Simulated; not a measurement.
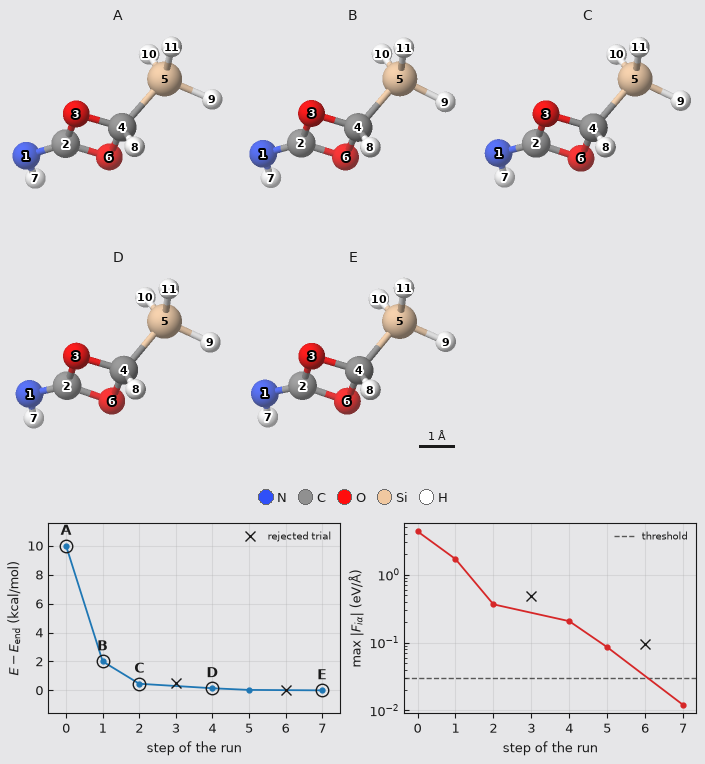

Frames of a relaxation of C$_{2}$H$_{5}$NO$_{2}$Si (coarse preliminary run), marked on the history of the run. A ball-and-stick model, seen from a free direction.

The start comes from a force field.

Level of theory: RKS PBE-D4/def2-SVP.

The input:
```yaml
crystal:
  periodic: [false, false, false]
  atoms:
    - {symbol: N, position_ang: [2.073100, -2.073600, 0.016200]}
    - {symbol: C, position_ang: [0.962900, -1.332200, 0.049500]}
    - {symbol: O, position_ang: [-0.047600, -1.103300, -0.845500]}
    - {symbol: C, position_ang: [-0.587400, -0.254900, 0.141900]}
    - {symbol: Si, position_ang: [-0.890400, 1.566900, -0.376900]}
    - {symbol: O, position_ang: [0.461700, -0.526700, 1.007600]}
    - {symbol: H, position_ang: [2.533700, -1.914000, 0.904800]}
    - {symbol: H, position_ang: [-1.546900, -0.700600, 0.516400]}
    - {symbol: H, position_ang: [-1.348300, 2.400900, 0.843100]}
    - {symbol: H, position_ang: [0.381700, 2.169000, -0.828900]}
    - {symbol: H, position_ang: [-1.927200, 1.711600, -1.407800]}
basis:
  gaussian: {orbitals: def2-SVP}
hamiltonian: {xc: pbe, dispersion: d4}
relax: {f_tol: 0.03, max_steps: 200}
```

Command:
```bash
dft run in.yaml --threads 4 --pin off --events-out ev --progress --plain --max-ram 10444MiB
```

### Describe the path.

Over 5 accepted moves (7 points after the start) the energy falls by 10.00 kcal/mol. The largest force component goes from 4.3 to 0.012 eV/Å. The line search rejected the trial steps at points 3, 6 of the run, counted from 0. The atom that moves furthest after the best rigid fit is H10 (0.18 Å). By element the largest moves are H 0.18 Å, N 0.16 Å, C 0.11 Å, O 0.11 Å, Si 0.04 Å. Among the contacts that change: N1–C2 1.335 → 1.254 Å, C4–O6 1.387 → 1.450 Å, Si5–H9 1.547 → 1.502 Å, C2–O6 1.348 → 1.390 Å. Among the angles between lasting bonds that change: C2–N1–H7 105.6° → 112.3°, Si5–C4–H8 109.4° → 115.1°, Si5–C4–O6 118.3° → 113.1°. From step 0 to 1: H9 moves most (0.09 Å), energy −7.99 kcal/mol. From step 1 to 2: H9 moves most (0.04 Å), energy −1.54 kcal/mol. From step 2 to 4: H7 moves most (0.05 Å), energy −0.31 kcal/mol. From step 4 to 7: H10 moves most (0.07 Å), energy −0.15 kcal/mol.

Run time: the run behind this (11 atoms in its input) took 12 s of wall time on 4 threads of Arm Neoverse V1. The host was shared, and the program was a development build.
